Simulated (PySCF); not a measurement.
# CH5B2FOS: NMR shifts at several levels of theory, part 2 of 2

PySCF 2.14.0. Atoms count from 0. Earlier steps stand in the parts before.

**9. Nuclear shieldings: wB97X-D/pcSseg-2**

What the job is given:

```
{"job": {"kind": "nmr", "xc": "wB97X-D", "basis": "pcSseg-2", "pop": false}, "charge": 0, "multiplicity": 1}
B      2.916890     0.020510     0.384196
O      1.595283     0.202902     0.321952
B      0.269074     0.353061     0.276593
S     -0.774672    -1.102293     0.028331
C     -2.412518    -0.329876     0.143782
F     -2.746028    -0.024521     1.423824
H      3.557069     0.073683    -0.641319
H      3.423146    -0.189727     1.462824
H     -0.229608     1.447578     0.383506
H     -3.128296    -1.063579    -0.258703
H     -2.432209     0.586868    -0.464845
```

Level: GIAO wB97X-D/pcSseg-2 NMR shielding, non-relativistic, gas phase.

What it wrote:

```text
coarse grid: 10160 points
cycle   1  E = -664.0650144315  dE =  7.198e-01  |g| = 8.348e-01  |ddm| = 2.221e+00
cycle   2  E = -664.0191694067  dE =  4.585e-02  |g| = 1.046e+00  |ddm| = 8.031e-01
cycle   3  E = -664.1942387679  dE = -1.751e-01  |g| = 6.438e-02  |ddm| = 4.223e-01
cycle   4  E = -664.1950405292  dE = -8.018e-04  |g| = 4.145e-02  |ddm| = 8.635e-02
cycle   5  E = -664.1953970503  dE = -3.565e-04  |g| = 8.078e-03  |ddm| = 3.038e-02
cycle   6  E = -664.1954108879  dE = -1.384e-05  |g| = 3.747e-03  |ddm| = 8.847e-03
cycle   7  E = -664.1954135174  dE = -2.630e-06  |g| = 6.995e-04  |ddm| = 3.188e-03
final grid: 95048 points
cycle   8  E = -664.2015318936  dE = -1.906e-04  |g| = 9.513e-03  |ddm| = 7.441e-02
cycle   9  E = -664.2015299852  dE =  1.908e-06  |g| = 1.039e-02  |ddm| = 9.627e-03
cycle  10  E = -664.2015441992  dE = -1.421e-05  |g| = 7.032e-04  |ddm| = 3.808e-03
cycle  11  E = -664.2015442949  dE = -9.576e-08  |g| = 2.161e-04  |ddm| = 8.285e-04
cycle  12  E = -664.2015443065  dE = -1.157e-08  |g| = 7.717e-05  |ddm| = 2.888e-04
cycle  13  E = -664.2015443082  dE = -1.695e-09  |g| = 3.064e-05  |ddm| = 1.056e-04
cycle  14  E = -664.2015443085  dE = -3.449e-10  |g| = 1.160e-05  |ddm| = 4.785e-05
converged SCF energy = -664.2015443085

GIAO shielding tensors (ppm)
atom      isotropic    diamagn.    paramagn.     s11        s22        s33       span
  0 B       56.155     195.001    -138.846      6.929     56.848    104.687     97.757
  1 O       37.574     405.554    -367.980   -104.524     74.462    142.784    247.307
  2 B       55.458     199.065    -143.607      9.228     63.608     93.538     84.311
  3 S      425.849    1058.582    -632.733    283.444    464.748    529.355    245.912
  4 C       95.907     237.073    -141.167     49.006     86.258    152.456    103.450
  5 F      383.788     464.768     -80.980    333.668    348.933    468.765    135.097
  6 H       26.012      29.350      -3.338     25.299     25.810     26.927      1.628
  7 H       26.007      28.678      -2.671     25.271     25.799     26.949      1.678
  8 H       25.259      30.040      -4.781     22.952     23.567     29.259      6.306
  9 H       26.019      27.427      -1.408     20.798     26.780     30.480      9.682
 10 H       25.711      29.117      -3.406     20.285     26.908     29.941      9.656
```

Run time: 94 s. Hardware: 1 thread of Arm Neoverse V1, shared host; peak memory 1.3 GiB.

This run: δ C4 88.5, B2 44.5, B0 43.8, O1 289.3, H8 6.10, H9 5.49 ppm (means over like atoms).

**10. Shielding tensors: LC-wPBE/pcSseg-2**

The job, as its differences from that of step 9:

```diff
@@ -1,2 +1,2 @@
-{"job": {"kind": "nmr", "xc": "wB97X-D", "basis": "pcSseg-2", "pop": false}, "charge": 0, "multiplicity": 1}
+{"job": {"kind": "nmr", "xc": "LC-wPBE", "basis": "pcSseg-2", "pop": false}, "charge": 0, "multiplicity": 1}
 B      2.916890     0.020510     0.384196
```

With the program's defaults for keys left out, this is: GIAO LC-wPBE/pcSseg-2 NMR shielding, non-relativistic, gas phase.

What it wrote:

```text
coarse grid: 10160 points
cycle   1  E = -663.8516058219  dE =  7.884e-01  |g| = 8.474e-01  |ddm| = 2.245e+00
cycle   2  E = -663.8473064136  dE =  4.299e-03  |g| = 9.682e-01  |ddm| = 7.816e-01
cycle   3  E = -663.9921149718  dE = -1.448e-01  |g| = 6.801e-02  |ddm| = 3.847e-01
cycle   4  E = -663.9932992499  dE = -1.184e-03  |g| = 3.684e-02  |ddm| = 9.726e-02
cycle   5  E = -663.9936238455  dE = -3.246e-04  |g| = 8.851e-03  |ddm| = 3.314e-02
cycle   6  E = -663.9936460363  dE = -2.219e-05  |g| = 3.327e-03  |ddm| = 1.125e-02
cycle   7  E = -663.9936497498  dE = -3.714e-06  |g| = 1.364e-03  |ddm| = 4.196e-03
final grid: 95048 points
cycle   8  E = -664.0029082963  dE = -1.563e-04  |g| = 1.104e-02  |ddm| = 6.790e-02
cycle   9  E = -664.0029091834  dE = -8.870e-07  |g| = 1.047e-02  |ddm| = 8.828e-03
cycle  10  E = -664.0029226507  dE = -1.347e-05  |g| = 1.188e-03  |ddm| = 4.051e-03
cycle  11  E = -664.0029228338  dE = -1.831e-07  |g| = 2.790e-04  |ddm| = 1.060e-03
cycle  12  E = -664.0029228521  dE = -1.829e-08  |g| = 7.545e-05  |ddm| = 4.120e-04
cycle  13  E = -664.0029228542  dE = -2.054e-09  |g| = 2.664e-05  |ddm| = 1.131e-04
cycle  14  E = -664.0029228545  dE = -3.554e-10  |g| = 1.205e-05  |ddm| = 5.734e-05
converged SCF energy = -664.0029228545

GIAO shielding tensors (ppm)
atom      isotropic    diamagn.    paramagn.     s11        s22        s33       span
  0 B       51.612     193.842    -142.230     -3.671     51.548    106.960    110.631
  1 O       39.922     404.028    -364.106   -100.052     76.572    143.246    243.298
  2 B       52.510     198.964    -146.454      2.728     58.842     95.961     93.233
  3 S      438.857    1058.058    -619.200    287.577    484.584    544.411    256.833
  4 C       99.723     236.515    -136.792     52.653     87.938    158.579    105.926
  5 F      394.564     463.990     -69.425    348.548    359.029    476.117    127.569
  6 H       25.875      29.339      -3.464     25.221     25.641     26.763      1.542
  7 H       25.866      28.746      -2.880     25.192     25.609     26.797      1.605
  8 H       25.180      30.148      -4.969     22.872     23.445     29.222      6.350
  9 H       25.985      27.706      -1.720     20.746     26.643     30.566      9.820
 10 H       25.712      29.296      -3.584     20.335     26.787     30.014      9.678
```

Wall time 100 s (1 thread of Arm Neoverse V1, shared host); peak memory 1.2 GiB.

Key values: δ C4 88.6, B0 47.3, B2 46.4, O1 292.7, H8 6.14, H9 5.47 ppm (means over like atoms).

**11. Nuclear shieldings: PBE0/STO-3G**

The job, as its differences from that of step 10:

```diff
@@ -1,2 +1,2 @@
-{"job": {"kind": "nmr", "xc": "LC-wPBE", "basis": "pcSseg-2", "pop": false}, "charge": 0, "multiplicity": 1}
+{"job": {"kind": "nmr", "xc": "PBE0", "basis": "STO-3G", "pop": true}, "charge": 0, "multiplicity": 1}
 B      2.916890     0.020510     0.384196
```

Level: GIAO PBE0/STO-3G NMR shielding, non-relativistic, gas phase.

What it wrote:

```text
coarse grid: 10160 points
cycle   1  E = -655.6997311281  dE =  4.689e-01  |g| = 6.084e-01  |ddm| = 4.141e+00
cycle   2  E = -655.5670277306  dE =  1.327e-01  |g| = 1.010e+00  |ddm| = 1.855e+00
cycle   3  E = -655.8243720025  dE = -2.573e-01  |g| = 1.248e-01  |ddm| = 1.058e+00
cycle   4  E = -655.8294577695  dE = -5.086e-03  |g| = 2.930e-02  |ddm| = 2.153e-01
cycle   5  E = -655.8297171516  dE = -2.594e-04  |g| = 5.704e-03  |ddm| = 4.337e-02
cycle   6  E = -655.8297292616  dE = -1.211e-05  |g| = 9.893e-04  |ddm| = 1.023e-02
cycle   7  E = -655.8297296106  dE = -3.491e-07  |g| = 3.389e-04  |ddm| = 2.227e-03
final grid: 95048 points
cycle   8  E = -655.8021835462  dE = -3.823e-06  |g| = 8.388e-03  |ddm| = 2.131e-02
cycle   9  E = -655.8021716565  dE =  1.189e-05  |g| = 1.080e-02  |ddm| = 2.314e-02
cycle  10  E = -655.8022051355  dE = -3.348e-05  |g| = 9.925e-04  |ddm| = 1.266e-02
cycle  11  E = -655.8022054815  dE = -3.459e-07  |g| = 1.402e-04  |ddm| = 1.662e-03
cycle  12  E = -655.8022054882  dE = -6.737e-09  |g| = 2.484e-05  |ddm| = 2.175e-04
cycle  13  E = -655.8022054884  dE = -1.783e-10  |g| = 6.097e-06  |ddm| = 3.768e-05
converged SCF energy = -655.8022054884

GIAO shielding tensors (ppm)
atom      isotropic    diamagn.    paramagn.     s11        s22        s33       span
  0 B       87.445     198.960    -111.516     52.360     77.043    132.931     80.571
  1 O      170.349     385.160    -214.810    -56.044    246.790    320.302    376.347
  2 B       84.352     204.314    -119.962     31.062     97.855    124.139     93.077
  3 S      687.831    1045.629    -357.799    598.762    656.485    808.245    209.483
  4 C      166.520     249.506     -82.986    123.628    167.355    208.577     84.949
  5 F      439.356     452.532     -13.176    368.012    456.119    493.938    125.926
  6 H       27.516      30.622      -3.106     27.175     27.394     27.979      0.803
  7 H       27.516      30.175      -2.659     27.154     27.394     27.999      0.845
  8 H       27.288      33.263      -5.975     24.449     25.492     31.924      7.475
  9 H       29.700      28.214       1.486     24.935     28.110     36.056     11.120
 10 H       29.582      31.261      -1.679     25.284     28.166     35.295     10.010
```

Run time: 3.3 s. Hardware: 1 thread of Arm Neoverse V1, shared host; peak memory 0.52 GiB.

Key values: δ C4 68.2, B2 44.4, B0 41.3, O1 171.4, H8 5.32, H6 5.09 ppm (means over like atoms).

**12. Nuclear shieldings: PBE0/6-31G**

The job, as its differences from that of step 11:

```diff
@@ -1,2 +1,2 @@
-{"job": {"kind": "nmr", "xc": "PBE0", "basis": "STO-3G", "pop": true}, "charge": 0, "multiplicity": 1}
+{"job": {"kind": "nmr", "xc": "PBE0", "basis": "6-31G", "pop": true}, "charge": 0, "multiplicity": 1}
 B      2.916890     0.020510     0.384196
```

With the program's defaults for keys left out, this is: GIAO PBE0/6-31G NMR shielding, non-relativistic, gas phase.

What it wrote:

```text
coarse grid: 10160 points
cycle   1  E = -663.5312302285  dE =  7.112e-01  |g| = 7.089e-01  |ddm| = 3.144e+00
cycle   2  E = -663.3544701723  dE =  1.768e-01  |g| = 1.213e+00  |ddm| = 1.411e+00
cycle   3  E = -663.6283226409  dE = -2.739e-01  |g| = 1.032e-01  |ddm| = 9.051e-01
cycle   4  E = -663.6303439858  dE = -2.021e-03  |g| = 4.377e-02  |ddm| = 1.370e-01
cycle   5  E = -663.6307067841  dE = -3.628e-04  |g| = 6.595e-03  |ddm| = 3.133e-02
cycle   6  E = -663.6307190013  dE = -1.222e-05  |g| = 1.775e-03  |ddm| = 1.125e-02
cycle   7  E = -663.6307198672  dE = -8.659e-07  |g| = 4.453e-04  |ddm| = 2.543e-03
final grid: 95048 points
cycle   8  E = -663.5921394013  dE = -1.161e-05  |g| = 8.328e-03  |ddm| = 2.016e-02
cycle   9  E = -663.5921281051  dE =  1.130e-05  |g| = 1.131e-02  |ddm| = 1.724e-02
cycle  10  E = -663.5921561929  dE = -2.809e-05  |g| = 1.115e-03  |ddm| = 9.855e-03
cycle  11  E = -663.5921565118  dE = -3.188e-07  |g| = 2.521e-04  |ddm| = 1.458e-03
cycle  12  E = -663.5921565259  dE = -1.414e-08  |g| = 5.043e-05  |ddm| = 2.713e-04
cycle  13  E = -663.5921565264  dE = -4.959e-10  |g| = 2.687e-05  |ddm| = 7.379e-05
converged SCF energy = -663.5921565264

GIAO shielding tensors (ppm)
atom      isotropic    diamagn.    paramagn.     s11        s22        s33       span
  0 B       73.223     194.235    -121.012     23.752     78.078    117.840     94.087
  1 O       43.496     401.220    -357.724    -91.583     80.185    141.885    233.468
  2 B       72.784     198.519    -125.735     28.223     83.399    106.728     78.505
  3 S      489.402    1056.676    -567.274    372.176    473.860    622.169    249.992
  4 C      115.768     249.366    -133.598     70.990    110.922    165.392     94.402
  5 F      373.645     472.424     -98.779    319.548    331.723    469.664    150.116
  6 H       26.158      29.050      -2.892     25.955     26.039     26.480      0.525
  7 H       26.142      28.721      -2.580     25.869     26.065     26.491      0.622
  8 H       25.798      30.051      -4.252     23.493     24.238     29.664      6.171
  9 H       26.967      29.167      -2.201     21.604     27.149     32.147     10.543
 10 H       26.884      29.318      -2.434     21.609     27.632     31.411      9.802
```

Wall time 6.2 s (1 thread of Arm Neoverse V1, shared host); peak memory 0.52 GiB.

In short: δ C4 83.8, B2 40.4, B0 39.9, O1 275.0, H8 6.81, H6 6.46 ppm (means over like atoms).

**13. Run by run: NMR shifts**

Shifts (ppm) of some atoms, chosen among heavy atoms and hydrogens apart, means over like atoms, with basis size and wall time:

```csv
run,C4,H9,H6,B0,O1,S3,F5,functions,time
PBE0/pcSseg-2,89.1,5.59,5.47,45.2,306.1,79,-202.8,293,75 s
mPW1PW91/pcSseg-2,89.1,5.57,5.43,44.9,302.8,79,-201.9,293,68 s
WP04/pcSseg-2,93.5,5.45,4.77,42.9,265.8,86,-195.9,293,59 s
B97-2/pcSseg-2,88.7,5.58,5.35,42.9,291.8,76,-199.9,293,58 s
BHandHLYP/pcSseg-2,85.9,5.40,5.22,45.4,281.6,75,-188.3,293,51 s
CAM-B3LYP/pcSseg-2,89.9,5.55,5.41,46.7,304.7,94,-197.1,293,84 s
wB97X-D/pcSseg-2,88.5,5.49,5.35,43.8,289.3,74,-197.4,293,94 s
LC-wPBE/pcSseg-2,88.6,5.47,5.45,47.3,292.7,62,-190.9,293,100 s
PBE0/STO-3G,68.2,2.96,5.09,41.3,171.4,-63,-135.0,39,3.3 s
PBE0/6-31G,83.8,5.69,6.46,39.9,275.0,51,-196.3,68,6.2 s
```

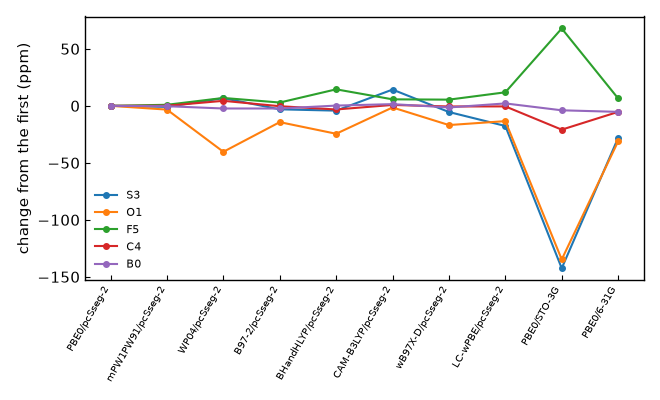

How five of the tabulated atoms move from run to run.

**14. Summary of results**

This closing draws on all 2 parts.

| quantity | value |
| --- | --- |
| point group | C1 |
| rotational constants (main isotopes) | 8.56, 1.24, 1.14 GHz |
| ¹³C shifts against TMS (PBE0/pcSseg-2) | 89.1 ppm |
| ¹H shifts against TMS (PBE0/pcSseg-2, means over atoms taken as alike) | 6.20, 5.59, 5.47 ppm |
| ¹¹B shifts against BF3·OEt2 (PBE0/pcSseg-2) | 45.2, 44.5 ppm |
| ¹⁷O shifts against H2O (PBE0/pcSseg-2) | 306.1 ppm |
| ³³S shifts against CS2 (PBE0/pcSseg-2) | 79 ppm |
| ¹⁹F shifts against CFCl3 (PBE0/pcSseg-2) | -202.8 ppm |
| range of the shift of S3 | -63 to 94 ppm |
| property runs in this session | 10, of which 0 failed and 1 gave unsound results |

What this shows: Single values in the summary come from the first run of each kind that ended normally (PBE0/pcSseg-2), which need not be the best level. The optimisation took 8 steps and gained 0.138 eV; among the close pairs (by a distance rule), B0–H7 changed most, from 1.161 to 1.210 Å. Across the 10 runs the shift of S3 moves most, between -63 (PBE0/STO-3G) and 94 ppm (CAM-B3LYP/pcSseg-2). A minimal basis is unusable for shieldings, so that end is no result.
